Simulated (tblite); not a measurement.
**Run report: C₆H₆N₂OSi, geometry relaxation (part 1 of 4)**

- system: C₆H₆N₂OSi
- method: GFN2-xTB geometry optimisation, gas phase (tblite 0.8.0)

It belongs to a series of runs on one base structure; here: H on C replaced by CH2CN.

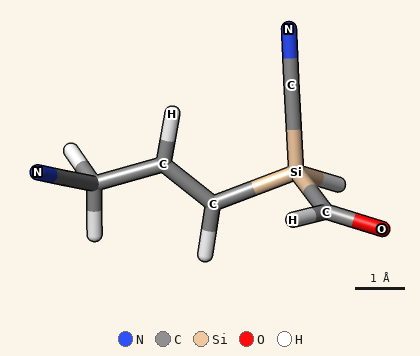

The input geometry (stick view, seen at a tilt). Bond lengths as drawn: C–C 1.33 to 1.50 Å, C–H 1.09 to 1.11 Å, C–N 1.15 to 1.17 Å, C–O 1.22 Å, C–Si 1.83 to 1.85 Å and H–Si 1.47 Å.

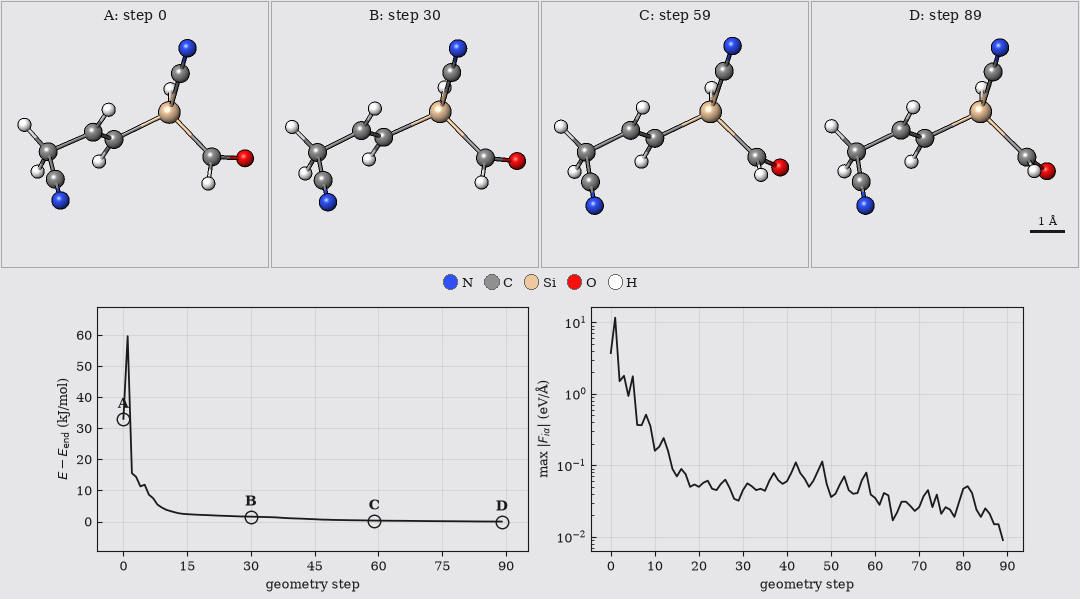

Frames of the relaxation (ball-and-stick view, seen at a tilt) above the curves, on which the letters mark them (steps are counted from 0).

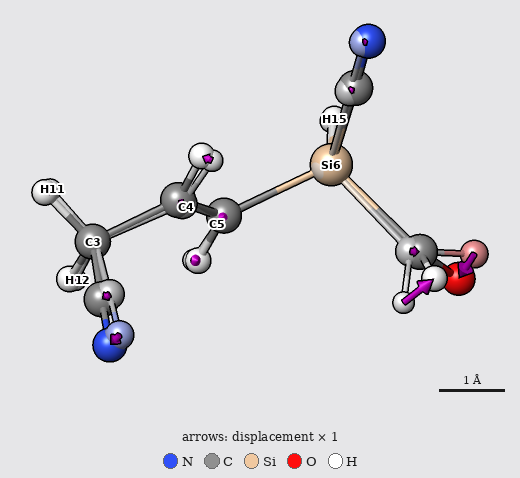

Start (faint) and end (solid) with the displacements as pink arrows, at true length (ball-and-stick view, seen at a tilt). The two geometries are laid on each other by the best rigid fit. After 89 geometry steps the energy has fallen by 33.0 kJ/mol. Largest force component: 3.7 eV/Å at the start, 0.009 eV/Å at the end. H16 moves most after the best rigid fit: 0.64 Å. By element the largest moves are H 0.64 Å, O 0.54 Å, N 0.25 Å, C 0.16 Å, Si 0.06 Å. Among the contacts that change: Si6–C9 1.834 → 1.929 Å, Si6–C7 1.831 → 1.869 Å, C4–H13 1.112 → 1.082 Å, C5–Si6 1.852 → 1.881 Å. Among the angles that change: C4–C5–Si6 117.8° → 124.6°, C2–C3–H12 113.1° → 108.5°, C2–C3–C4 105.3° → 109.7°. (Atoms are counted from 1 in the order of the input.)

The input that produced these results follows, with the program's output.

**Input file**
```
{"job": {"kind": "relax", "xc": "GFN2-xTB", "basis": "xTB"}, "charge": 0, "multiplicity": 1}
N      2.873800     2.620800    -0.196900
C      2.676600     1.488800    -0.136900
C      2.439300     0.042400    -0.044400
C      0.986100    -0.100300     0.288700
C      0.130900    -0.755300    -0.484900
Si    -1.632500    -0.859900     0.072200
C     -1.764700    -0.189900     1.771000
N     -1.857700     0.228500     2.863000
C     -2.596500     0.269500    -1.003400
O     -3.716200     0.011200    -1.401000
H      3.043900    -0.383800     0.755300
H      2.601900    -0.484400    -0.999900
H      0.641600     0.338400     1.250400
H      0.453700    -1.209200    -1.446500
H     -2.109900    -2.249800     0.004900
H     -2.178000     1.241900    -1.302900
```

The first line tells a small driver script what to run in tblite; the rest is the geometry in Å.

Launch command:
```bash
OMP_NUM_THREADS=1 python <driver script> task.json out
```

**What the program printed**
```
step      E/eV     max force
  0    -744.40966    3.979
  1    -744.13381   12.541
  2    -744.59062    1.657
  3    -744.60309    1.909
  4    -744.63469    0.936
  5    -744.62896    1.932
  6    -744.66236    0.453
  7    -744.67413    0.385
  8    -744.69522    0.582
  9    -744.70482    0.424
 10    -744.71219    0.191
 11    -744.71675    0.199
 12    -744.72065    0.273
 13    -744.72412    0.200
 14    -744.72616    0.104
 15    -744.72723    0.096
 16    -744.72805    0.099
 17    -744.72885    0.077
 18    -744.72952    0.067
 19    -744.73006    0.070
 20    -744.73059    0.060
 21    -744.73122    0.070
 22    -744.73189    0.065
 23    -744.73245    0.060
 24    -744.73291    0.063
 25    -744.73340    0.064
 26    -744.73399    0.073
 27    -744.73457    0.058
 28    -744.73496    0.040
 29    -744.73520    0.034
 30    -744.73545    0.049
 31    -744.73581    0.057
 32    -744.73625    0.060
 33    -744.73667    0.047
 34    -744.73703    0.050
 35    -744.73743    0.052
 36    -744.73808    0.083
 37    -744.73905    0.102
 38    -744.74002    0.074
 39    -744.74072    0.059
 40    -744.74131    0.063
 41    -744.74180    0.092
 42    -744.74229    0.124
 43    -744.74286    0.091
 44    -744.74360    0.076
 45    -744.74411    0.073
 46    -744.74487    0.084
 47    -744.74549    0.093
 48    -744.74566    0.160
 49    -744.74626    0.068
 50    -744.74648    0.042
 51    -744.74680    0.043
 52    -744.74694    0.061
 53    -744.74727    0.078
 54    -744.74747    0.047
 55    -744.74767    0.042
 56    -744.74786    0.056
 57    -744.74814    0.072
 58    -744.74841    0.085
 59    -744.74859    0.046
 60    -744.74875    0.043
 61    -744.74887    0.034
 62    -744.74907    0.049
 63    -744.74915    0.042
 64    -744.74924    0.021
 65    -744.74932    0.023
 66    -744.74944    0.040
 67    -744.74960    0.047
 68    -744.74977    0.037
 69    -744.74991    0.032
 70    -744.75005    0.032
 71    -744.75019    0.046
 72    -744.75033    0.059
 73    -744.75045    0.030
 74    -744.75053    0.059
 75    -744.75063    0.023
 76    -744.75072    0.034
 77    -744.75082    0.029
 78    -744.75089    0.020
 79    -744.75099    0.032
 80    -744.75110    0.057
 81    -744.75124    0.064
 82    -744.75139    0.057
 83    -744.75151    0.030
 84    -744.75162    0.021
 85    -744.75172    0.028
 86    -744.75179    0.024
 87    -744.75182    0.021
 88    -744.75185    0.017
 89    -744.75187    0.009
```

**Trajectory as extended XYZ (Å, eV, eV/Å), 51 of the 90 frames kept, from step=0 to step=89**
```
16
Properties=species:S:1:pos:R:3:forces:R:3 step=0 energy=-744.40966
N     2.8738    2.6208   -0.1969   -0.3030  -1.1290   0.0520
C     2.6766    1.4888   -0.1369    0.5600   0.1890  -0.1530
C     2.4393    0.0424   -0.0444   -0.4130   0.7630  -0.2250
C     0.9861   -0.1003    0.2887    0.0100  -0.0140   0.6510
C     0.1309   -0.7553   -0.4849    0.3880  -0.0980  -0.4470
Si   -1.6325   -0.8599    0.0722    0.3860  -1.8920   0.0610
C    -1.7647   -0.1899    1.7710   -0.3520   1.3850   3.7140
N    -1.8577    0.2285    2.8630    0.2670  -1.1150  -2.9330
C    -2.5965    0.2695   -1.0034   -2.0910   0.9340  -1.2280
O    -3.7162    0.0112   -1.4010    0.5420   0.0130   0.1460
H     3.0439   -0.3838    0.7553    0.1950   0.0610  -0.0380
H     2.6019   -0.4844   -0.9999    0.3460   0.4020   0.2870
H     0.6416    0.3384    1.2504    0.4080  -0.2940  -0.7860
H     0.4537   -1.2092   -1.4465   -0.1600   0.3730   0.7880
H    -2.1099   -2.2498    0.0049   -0.0920   0.1730   0.1210
H    -2.1780    1.2419   -1.3029    0.3080   0.2500  -0.0090
16
Properties=species:S:1:pos:R:3:forces:R:3 step=2 energy=-744.59062
N     2.8692    2.6075   -0.1964   -0.0390   0.0560  -0.0200
C     2.6868    1.4819   -0.1397    0.2820  -0.3950  -0.0950
C     2.4314    0.0580   -0.0481   -0.0080   0.0200   0.1560
C     0.9862   -0.1019    0.2998    0.0460  -0.3090  -0.2830
C     0.1389   -0.7562   -0.4915    0.0690   0.1890   0.4390
Si   -1.6256   -0.8950    0.0757   -0.0280  -0.1360  -0.1500
C    -1.7668   -0.1852    1.7865   -0.1050   0.3160   1.1440
N    -1.8570    0.2277    2.8599    0.0840  -0.3190  -0.9360
C    -2.6284    0.2888   -1.0233    0.8060   0.1660   0.4500
O    -3.7163    0.0095   -1.4024   -1.5010  -0.2250  -0.6660
H     3.0476   -0.3819    0.7536    0.0020   0.2080  -0.2420
H     2.6094   -0.4754   -0.9937    0.2680   0.3600   0.1710
H     0.6500    0.3326    1.2349    0.1420  -0.0360  -0.1240
H     0.4510   -1.2016   -1.4308    0.1010   0.1130   0.1710
H    -2.1126   -2.2478    0.0076   -0.2660  -0.3720   0.0930
H    -2.1715    1.2481   -1.3035    0.1470   0.3630  -0.1100
16
Properties=species:S:1:pos:R:3:forces:R:3 step=4 energy=-744.63469
N     2.8670    2.6013   -0.1966    0.1040   0.7160  -0.0690
C     2.6961    1.4789   -0.1427    0.0690  -0.9330  -0.0040
C     2.4307    0.0588   -0.0450    0.0670   0.0670  -0.0100
C     0.9895   -0.1077    0.2966    0.1920   0.0130   0.1230
C     0.1393   -0.7537   -0.4836   -0.1440  -0.1010   0.0220
Si   -1.6269   -0.9011    0.0738   -0.1860  -0.0880  -0.0070
C    -1.7678   -0.1860    1.7934   -0.0220  -0.0930   0.0630
N    -1.8566    0.2279    2.8577    0.0110   0.0240  -0.0270
C    -2.6287    0.2907   -1.0203   -0.7210  -0.0560  -0.2390
O    -3.7364    0.0084   -1.4132    0.3210   0.2350  -0.0030
H     3.0484   -0.3765    0.7478    0.0970   0.1060  -0.0570
H     2.6174   -0.4653   -0.9891    0.2600   0.2460   0.0410
H     0.6547    0.3310    1.2300    0.1370  -0.0270  -0.0750
H     0.4533   -1.1978   -1.4244    0.0680   0.0990   0.1710
H    -2.1199   -2.2574    0.0104   -0.2110  -0.2640   0.0900
H    -2.1677    1.2574   -1.3062   -0.0420   0.0560  -0.0180
16
Properties=species:S:1:pos:R:3:forces:R:3 step=5 energy=-744.62896
N     2.8666    2.6054   -0.1978   -0.1510  -1.2670   0.0140
C     2.7036    1.4657   -0.1447    0.3350   1.5070  -0.0850
C     2.4310    0.0609   -0.0442    0.1440  -0.1950  -0.0130
C     0.9954   -0.1096    0.2994   -0.1610  -0.1810  -0.1650
C     0.1367   -0.7553   -0.4810    0.0470   0.0910   0.2940
Si   -1.6307   -0.9083    0.0733   -0.2690   0.0780   0.0060
C    -1.7687   -0.1884    1.7975    0.0160  -0.2870  -0.4140
N    -1.8562    0.2290    2.8573   -0.0200   0.1660   0.3330
C    -2.6527    0.2902   -1.0277    1.6210   0.4430   0.5870
O    -3.7320    0.0141   -1.4156   -1.7600  -0.2310  -0.7620
H     3.0510   -0.3719    0.7439    0.1490   0.0290   0.0450
H     2.6268   -0.4552   -0.9857    0.2360   0.1160  -0.0910
H     0.6602    0.3292    1.2250    0.0830   0.0530   0.1210
H     0.4554   -1.1934   -1.4168    0.0860   0.0130   0.0120
H    -2.1275   -2.2667    0.0136   -0.1770  -0.2000   0.0880
H    -2.1663    1.2633   -1.3079   -0.1780  -0.1330   0.0320
16
Properties=species:S:1:pos:R:3:forces:R:3 step=7 energy=-744.67413
N     2.8661    2.5985   -0.1992    0.1060   0.3640  -0.0690
C     2.7121    1.4708   -0.1465   -0.0130  -0.2890   0.0370
C     2.4349    0.0599   -0.0440    0.1130   0.0150  -0.0300
C     0.9966   -0.1137    0.2982    0.0590   0.0390   0.0810
C     0.1350   -0.7552   -0.4737   -0.1210  -0.0830   0.0250
Si   -1.6398   -0.9113    0.0726   -0.2130  -0.0260  -0.0250
C    -1.7696   -0.1937    1.7976   -0.0320  -0.1290  -0.0800
N    -1.8558    0.2307    2.8577    0.0140   0.0280   0.0130
C    -2.6504    0.2947   -1.0261   -0.0620   0.0070  -0.0340
O    -3.7490    0.0177   -1.4272   -0.0510   0.1650  -0.1230
H     3.0563   -0.3686    0.7430    0.1530   0.0010   0.0760
H     2.6382   -0.4467   -0.9865    0.2160   0.0510  -0.1350
H     0.6656    0.3295    1.2252    0.0960   0.0310   0.0960
H     0.4586   -1.1906   -1.4119    0.0290   0.0130   0.0540
H    -2.1363   -2.2766    0.0177   -0.1320  -0.0760   0.0800
H    -2.1699    1.2637   -1.3081   -0.1620  -0.1110   0.0350
16
Properties=species:S:1:pos:R:3:forces:R:3 step=9 energy=-744.70482
N     2.8708    2.5991   -0.2074    0.1400   0.2270  -0.0660
C     2.7342    1.4683   -0.1490   -0.1770  -0.0700   0.0880
C     2.4504    0.0592   -0.0449    0.0280   0.0160  -0.0390
C     1.0042   -0.1225    0.3008    0.1820   0.2070   0.2370
C     0.1248   -0.7592   -0.4531   -0.1410  -0.1420  -0.1780
Si   -1.6732   -0.9258    0.0684    0.0430  -0.0660  -0.0430
C    -1.7756   -0.2126    1.7998   -0.1030   0.0300   0.1270
N    -1.8531    0.2343    2.8538    0.0470  -0.1170  -0.2500
C    -2.6756    0.2998   -1.0334   -0.3530  -0.1780  -0.1520
O    -3.7755    0.0420   -1.4575    0.3090   0.1620   0.0800
H     3.0792   -0.3592    0.7436    0.0720  -0.0500   0.0430
H     2.6821   -0.4206   -0.9954    0.0840  -0.0820  -0.0870
H     0.6872    0.3311    1.2299    0.1050  -0.0040   0.0770
H     0.4671   -1.1819   -1.3934   -0.1110  -0.0440   0.0590
H    -2.1679   -2.3055    0.0336   -0.0440   0.1570   0.0440
H    -2.1868    1.2622   -1.3073   -0.0810  -0.0470   0.0590
16
Properties=species:S:1:pos:R:3:forces:R:3 step=11 energy=-744.71675
N     2.8797    2.6046   -0.2139    0.0620  -0.1230  -0.0210
C     2.7334    1.4729   -0.1455   -0.0740   0.1640   0.0210
C     2.4594    0.0588   -0.0471   -0.0200   0.0270   0.0090
C     1.0088   -0.1213    0.3057    0.0610   0.0050   0.0140
C     0.1207   -0.7617   -0.4462    0.0630   0.0500   0.0360
Si   -1.6841   -0.9323    0.0648    0.1280   0.0100  -0.0380
C    -1.7831   -0.2221    1.7974   -0.0830  -0.0260  -0.0910
N    -1.8501    0.2324    2.8469    0.0250  -0.0370  -0.0280
C    -2.6887    0.2950   -1.0389    0.0900  -0.0380   0.0170
O    -3.7828    0.0568   -1.4697   -0.1820  -0.0480  -0.0660
H     3.0919   -0.3585    0.7460   -0.0220   0.0050  -0.0750
H     2.7028   -0.4158   -1.0034   -0.0080  -0.0200   0.0740
H     0.7007    0.3327    1.2387    0.0950  -0.0230   0.0280
H     0.4645   -1.1825   -1.3856   -0.1060  -0.0590   0.0290
H    -2.1826   -2.3077    0.0422   -0.0490   0.1010   0.0230
H    -2.1984    1.2576   -1.3029    0.0200   0.0120   0.0690
16
Properties=species:S:1:pos:R:3:forces:R:3 step=12 energy=-744.72065
N     2.8853    2.6066   -0.2167    0.0260  -0.1480  -0.0030
C     2.7288    1.4765   -0.1429    0.0020   0.1310  -0.0180
C     2.4617    0.0596   -0.0478   -0.0290   0.0300   0.0200
C     1.0113   -0.1201    0.3077    0.0330  -0.0530  -0.0300
C     0.1216   -0.7611   -0.4437    0.0870   0.0750   0.0770
Si   -1.6830   -0.9337    0.0625    0.0870   0.0540  -0.0390
C    -1.7879   -0.2251    1.7942   -0.0590  -0.0420  -0.1520
N    -1.8484    0.2301    2.8430    0.0100  -0.0020   0.0570
C    -2.6920    0.2910   -1.0410    0.1590   0.0290   0.0350
O    -3.7860    0.0606   -1.4733   -0.2410  -0.1020  -0.0760
H     3.0950   -0.3590    0.7453   -0.0360   0.0330  -0.0930
H     2.7079   -0.4165   -1.0046   -0.0340   0.0260   0.1130
H     0.7071    0.3328    1.2432    0.0830  -0.0290   0.0030
H     0.4600   -1.1850   -1.3832   -0.0720  -0.0460   0.0210
H    -2.1875   -2.3035    0.0451   -0.0570   0.0360   0.0140
H    -2.2017    1.2558   -1.2993    0.0380   0.0090   0.0710
16
Properties=species:S:1:pos:R:3:forces:R:3 step=14 energy=-744.72616
N     2.8956    2.6078   -0.2216    0.0050   0.0090   0.0050
C     2.7231    1.4817   -0.1404    0.0830  -0.0370  -0.0510
C     2.4641    0.0632   -0.0480   -0.0060   0.0230   0.0160
C     1.0183   -0.1204    0.3113    0.0030  -0.0510  -0.0030
C     0.1256   -0.7580   -0.4373    0.0130   0.0100   0.0260
Si   -1.6792   -0.9342    0.0566   -0.0500   0.0620  -0.0370
C    -1.7987   -0.2304    1.7864   -0.0170   0.0130  -0.0710
N    -1.8449    0.2250    2.8360   -0.0110  -0.0170   0.0330
C    -2.6983    0.2855   -1.0461    0.0410   0.0450  -0.0070
O    -3.7956    0.0634   -1.4804   -0.0260  -0.0890   0.0110
H     3.0993   -0.3573    0.7399    0.0040   0.0430  -0.0210
H     2.7155   -0.4149   -1.0010   -0.0520   0.0430   0.0490
H     0.7222    0.3311    1.2496    0.0410  -0.0240   0.0060
H     0.4501   -1.1906   -1.3771    0.0020  -0.0160   0.0040
H    -2.1991   -2.2965    0.0508   -0.0380  -0.0120  -0.0060
H    -2.2054    1.2537   -1.2901    0.0070  -0.0040   0.0470
```

Run time: the GFN2-xTB geometry optimisation behind this (16 atoms in its input) took 2.4 s of wall time on one thread of Intel Xeon at 2.5 GHz, with a peak memory of 0.18 GiB. The host was shared, so the time is rough.
